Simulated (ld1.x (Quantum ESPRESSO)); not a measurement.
**Ne: related potentials compared**

Aim: generate and test one potential in full, then change a few of its settings and see what happens to hardness, ghosts and transferability.

The numbers are computed with ld1.x (Quantum ESPRESSO) 7.5 (PBE, non-relativistic, spin-unpolarised reference atom).

### Step 1. The design

Typed settings, in words:

* element: neon (Ne, Z = 10)
* type: PAW
* frozen core: [He]
* valence charge: 8
* reference configuration: 2s2 2p6
* partial waves: 2s (bound): rcut 0.40, rcutus 0.50 bohr; 2s channel at -1.85 Ry: rcut 0.40, rcutus 0.50 bohr; 2p (bound): rcut 0.90, rcutus 1.10 bohr; 2p channel at -0.55 Ry: rcut 0.90, rcutus 1.10 bohr
* local potential: all-electron potential smoothed inside 1.28 bohr (lloc = -1)
* core correction: Bessel-smoothed model core, default radius (core density twice the valence density)
* augmentation charge: PSQ, inside the norm-conserving radii

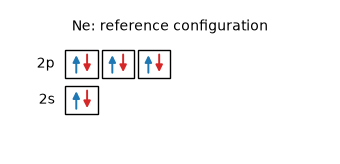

The outer shells as boxes. The arrows follow Hund's rule for the drawing; the calculation itself is spin-unpolarised.

The nodes and maxima of the atom's own shells, from an earlier all-electron run, set the scale for the radii.

All-electron outer shells of the reference configuration (PBE, non-relativistic, ld1.x):

```json
{"shell": "1s", "level (eV)": "-829.66", "outermost node (bohr)": "–", "outermost maximum (bohr)": "0.10"}
{"shell": "2s", "level (eV)": "-36.28", "outermost node (bohr)": "0.22", "outermost maximum (bohr)": "0.69"}
{"shell": "2p", "level (eV)": "-13.35", "outermost node (bohr)": "–", "outermost maximum (bohr)": "0.62"}
```

### Step 2. The first potential

File Ne.in:

```
 &input
   title='Ne', zed=10., rel=0, dft='PBE', iswitch=3,
   config='[He] 2s2 2p6',
   nld=2, rlderiv=1.40, eminld=-5.0, emaxld=5.0, deld=0.02
 /
 &inputp
   pseudotype=3, lpaw=.true., tm=.true., lloc=-1, rcloc=1.28,
   nlcc=.true., new_core_ps=.true.,
   which_augfun='PSQ', rmatch_augfun_nc=.true.,
   file_pseudopw='Ne.UPF', file_wfcaegen='ae.wfc', file_wfcncgen='nc.wfc', file_beta='beta', file_chi='chi', file_wfcusgen='us.wfc'
 /
4
2S  1  0   2.00   0.00  0.40  0.50  0.0
2S  1  0   0.00  -1.85  0.40  0.50  0.0
2P  2  1   6.00   0.00  0.90  1.10  0.0
2P  2  1   0.00  -0.55  0.90  1.10  0.0
 &test
   configts(1)='2s2 2p6'
 /
```

Command:

```console
$ ld1.x < Ne.in > Ne.out
```

What the program wrote to Ne.out (without the banner and most projector matrices):

```text
     Program LD1 v.7.5
     --------------------------- All-electron run ----------------------------

     Ne

     atomic number is 10.00
     dft =PBE   lsd =0 sic =0 latt =0  beta=0.20 tr2=1.0E-14
     Exchange-correlation= PBE
                           (   1   4   3   4   0   0   0)
     mesh =1113 r(mesh) =  99.22747 a.u. xmin = -7.00 dx = 0.01250
     1 Ry =  13.60569312 eV

     n l     nl                  e(Ry)          e(Ha)          e(eV)
     1 0     1S 1( 2.00)       -60.9787       -30.4894      -829.6578
     2 0     2S 1( 2.00)        -2.6664        -1.3332       -36.2779
     2 1     2P 1( 6.00)        -0.9810        -0.4905       -13.3474

     final scf error:  9.3E-15 reached in  27 iterations

     Etot =    -257.733736 Ry,    -128.866868 Ha,   -3506.646116 eV

     Ekin =     257.125235 Ry,     128.562617 Ha,    3498.367040 eV
     Encl =    -621.794995 Ry,    -310.897498 Ha,   -8459.951893 eV
     Eh   =     131.685924 Ry,      65.842962 Ha,    1791.678266 eV
     Exc  =     -24.749899 Ry,     -12.374949 Ha,    -336.739527 eV

     normalization and overlap integrals

     s(1S/1S) =  1.000000  <r> =   0.1582  <r2> =    0.0338  r(max) =   0.1025
     s(2S/2S) =  1.000000  <r> =   0.8987  <r2> =    0.9866  r(max) =   0.6855
     s(2P/2P) =  1.000000  <r> =   0.9816  <r2> =    1.2987  r(max) =   0.6203

     ------------------------ End of All-electron run ------------------------

     --------------------- Generating PAW atomic setup --------------------

      Generating local potential from pseudized AE potential:
      Matching radius rcloc =   1.2800

      Local pseudo, rcloc= 1.281 Estimated cut-off energy=    15.21 Ry

      Computing core charge for nlcc:

       r > 0.24 : true rho core
      Core charge pseudized with two Bessel functions
      Integrated core pseudo-charge :   1.51
      Wfc-us  2S rcutus= 0.495  Estimated cut-off energy=   167.14 Ry
      Wfc-us  2S rcutus= 0.495  Estimated cut-off energy=   168.12 Ry
      Wfc-us  2P rcutus= 1.102  Estimated cut-off energy=    64.45 Ry
      Wfc-us  2P rcutus= 1.102  Estimated cut-off energy=    66.49 Ry

     Required augmentation: PSQ   radius:    1.100000

     Q pseudized with Bessel functions
     Expected ecutrho=    1084.5766 due to l1=  0   l2=  1

     Estimated PAW energy =  -81.953500 Ryd

     The PAW screened D coefficients
    -0.88925    -1.14607     0.00000     0.00000
    -1.14607    -1.47622     0.00000     0.00000
     0.00000     0.00000    -2.35205    -1.44758
     0.00000     0.00000    -1.44758    -0.88989

     The PAW descreened D coefficients (US)
    -0.72205    -0.92241     0.00000     0.00000
    -0.92241    -1.17714     0.00000     0.00000
     0.00000     0.00000    -0.95827    -0.55496
     0.00000     0.00000    -0.55496    -0.31920

     ------------------- End of pseudopotential generation -------------------

     [... the all-electron block is printed once more ...]


     Computing logarithmic derivative in   1.40661
     Computing logarithmic derivative in   1.40661
     Computing the partial wave expansion
     R is outside the sphere for l=    0 j= 0.00
     R is outside the sphere for l=    0 j= 0.00
     R is outside the sphere for l=    1 j= 0.00
     R is outside the sphere for l=    1 j= 0.00

     ---------------------- Testing the pseudopotential ----------------------

     Ne

     atomic number is 10.00   valence charge is  8.00
     dft = SLA  PW   PBX  PBC   lsd =0 sic =0 latt =0  beta=0.20 tr2=1.0E-14
     mesh =1113 r(mesh) =  99.22747 xmin = -7.00 dx = 0.01250

     n l     nl             e AE (Ry)        e PS (Ry)    De AE-PS (Ry)
     1 0     2S   1( 2.00)       -2.66637       -2.66637       -0.00000
     2 1     2P   1( 6.00)       -0.98102       -0.98102       -0.00000

     eps = 5.0E-16  iter =  3

     Etot =    -257.733736 Ry,    -128.866868 Ha,   -3506.646116 eV
     Etotps =   -81.953500 Ry,     -40.976750 Ha,   -1115.034173 eV

     Ekin =      72.572898 Ry,      36.286449 Ha,     987.404579 eV
     Encl =    -192.008986 Ry,     -96.004493 Ha,   -2612.415337 eV
     Ehrt =      62.232487 Ry,      31.116243 Ha,     846.716114 eV
     Ecxc =     -24.749899 Ry,     -12.374949 Ha,    -336.739528 eV
     (Ecc =      -6.847517 Ry,      -3.423758 Ha,     -93.165210 eV)

     ---------------------- End of pseudopotential test ----------------------
```

Wall time 1.7 s (1 thread, shared host). (Generation and the later configuration tests together.)

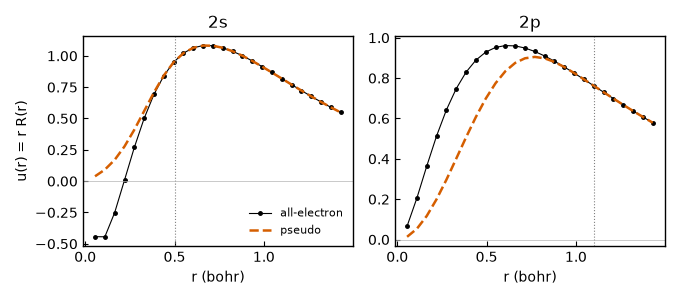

Bound waves of the atom and their pseudo partners (2s, 2p), with the matching radii dotted. The curves join 26 sampled radii.

### Step 3. Transferability test

File Ne.test.in:

```
 &input
   title='Ne', zed=10., rel=0, dft='PBE', iswitch=2,
   config='[He] 2s2 2p6'
 /
 &test
   file_pseudo='Ne.UPF', nconf=7,
   configts(1)='2s2 2p6',
   configts(2)='2s2 2p5',
   configts(3)='2s2 2p4',
   configts(4)='2s2 2p3',
   configts(5)='2s2 2p2',
   configts(6)='2s2 2p5.5',
   configts(7)='2s1 2p6'
 /
```

Command:

```console
$ ld1.x < Ne.test.in > Ne.test.out
```

Ne.test.out, the pseudopotential blocks (excerpt; [...] marks lines left out):

```text
     ---------------------- Testing the pseudopotential ----------------------

     Ne

     atomic number is 10.00   valence charge is  8.00
     dft =SLA  PW   PBX  PBC   lsd =0 sic =0 latt =0  beta=0.20 tr2=1.0E-14
     mesh =1113 r(mesh) =  99.22747 xmin = -7.00 dx = 0.01250

     n l     nl             e AE (Ry)        e PS (Ry)    De AE-PS (Ry)
     1 0     2S   1( 2.00)       -2.66637       -2.66637       -0.00000
     2 1     2P   1( 6.00)       -0.98102       -0.98102       -0.00000

     eps = 5.2E-16  iter =  3

     Etot =    -257.733736 Ry,    -128.866868 Ha,   -3506.646116 eV
     Etotps =   -81.953500 Ry,     -40.976750 Ha,   -1115.034173 eV

     Ekin =      72.572898 Ry,      36.286449 Ha,     987.404579 eV
     Encl =    -192.008986 Ry,     -96.004493 Ha,   -2612.415337 eV
     Ehrt =      62.232487 Ry,      31.116243 Ha,     846.716114 eV
     Ecxc =     -24.749899 Ry,     -12.374949 Ha,    -336.739528 eV
     (Ecc =      -6.847517 Ry,      -3.423758 Ha,     -93.165210 eV)

     ---------------------- End of pseudopotential test ----------------------

     ---------------------- Testing the pseudopotential ----------------------

     Ne

     [...]
     n l     nl             e AE (Ry)        e PS (Ry)    De AE-PS (Ry)
     1 0     2S   1( 2.00)       -4.08014       -4.08026        0.00012
     2 1     2P   1( 5.00)       -2.37315       -2.37321        0.00006

     eps = 4.1E-15  iter = 24

     Etot =    -256.080695 Ry,    -128.040348 Ha,   -3484.155353 eV
     Etotps =   -80.300518 Ry,     -40.150259 Ha,   -1092.544208 eV
     dEtot_ae =       1.653041 Ry
     dEtot_ps =       1.652982 Ry,   Delta E=       0.000059 Ry

     [...]
     ---------------------- End of pseudopotential test ----------------------
```

5 tests gave no usable energy difference (2s2 2p4; 2s2 2p3; 2s2 2p2; 2s2 2p5.5; others); the test run stopped with "negative rho".

Excitation and ionisation energies from 2s2 2p6, with the error of the potential.

```csv
valence configuration,charge,ΔE all-electron (eV),error AE − PS (meV)
2s2 2p5,+1,22.491,+0.8
```

### Step 4. Does it scatter like the atom?

Taken from the files of the generation run. The phase is arctan(r·u′/u) with u = r·R, unwrapped, with energies in Ry. A pole is an energy at which the radial function vanishes at the test radius. The pseudo phase is shifted by a multiple of π to meet the all-electron one at the reference energy. Levels narrower than the energy grid can be missing from the poles. Left out: s, where the overlap operator is not positive , so their phases aren't trusted. The last column is the largest difference on the grid between −1 and +1 Ry.

| channel | radius (bohr) | reference (Ry) | poles AE | poles PS | window around the reference with phases within 0.05 rad (Ry) | largest difference near zero (rad) |
| --- | --- | --- | --- | --- | --- | --- |
| p | 1.41 | -0.98 | 0.34 | 0.34 | the whole range | 0.000 |

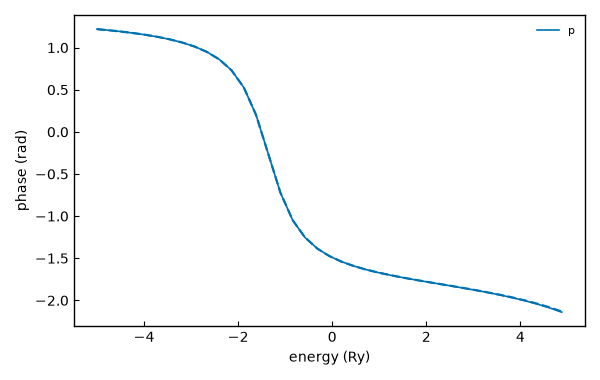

Phases by channel: all-electron solid, pseudo dashed.

### Step 5. Cutoff and ghost test in a Bessel basis

This step uses the generator's waves and projectors in a separate script. Basis: spherical Bessel functions vanishing at 20 bohr, q² up to the cutoff; potential fixed at the reference.

No cutoffs are read. The overlap operator is not positive in s (lowest eigenvalue -4.767), so the test is not defined there. The ghost test is not conclusive.

(Part 1 of 2 ends here.)
